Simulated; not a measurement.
# Work function of Pd(111) under Li

PBE in the unnamed code; the work function is that of the covered face.

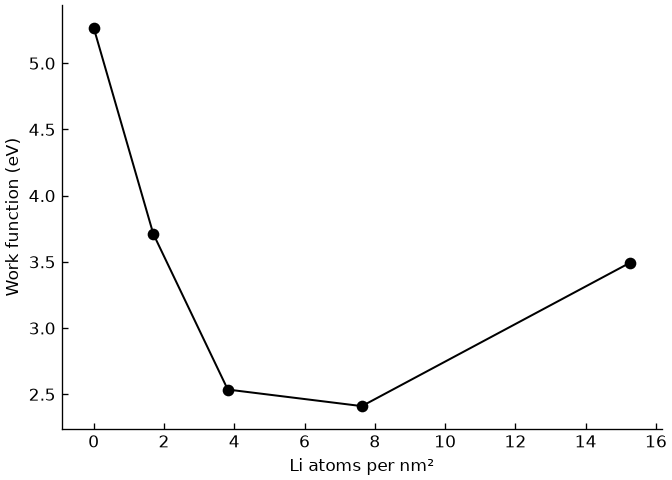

The clean face has 5.27 eV. With Li the work function falls to 2.41 eV at 7.6 per nm², and then rises again to 3.49 eV. The change per atom is largest for the thinnest layers; as the atoms come closer their dipoles weaken each other. Li was placed in fcc hollows in every run. Whether layers this dense form on the real surface, or with other sites, isn't tested.

Unless a measurement is named, the values are calculated.

Measured cost of this study's runs, whether or not they are used above (unnamed code, PBE, cutoff 420 eV), all on 4 threads of Arm Neoverse V1, shared host:

| run | formula | atoms | k-mesh | wall time |
| --- | --- | --- | --- | --- |
| relaxation of atoms | Pd | 4 | 12×12×1 | 14 s |
| relaxation of atoms | LiPd36 | 37 | 4×4×1 | 9 min |
| relaxation of atoms and DOS | LiPd16 | 17 | 6×6×1 | 2.3 min |
| relaxation of atoms and DOS | LiPd8 | 18 | 6×6×1 | 6.5 min |
| relaxation of atoms | LiPd4 | 5 | 12×12×1 | 17 s |
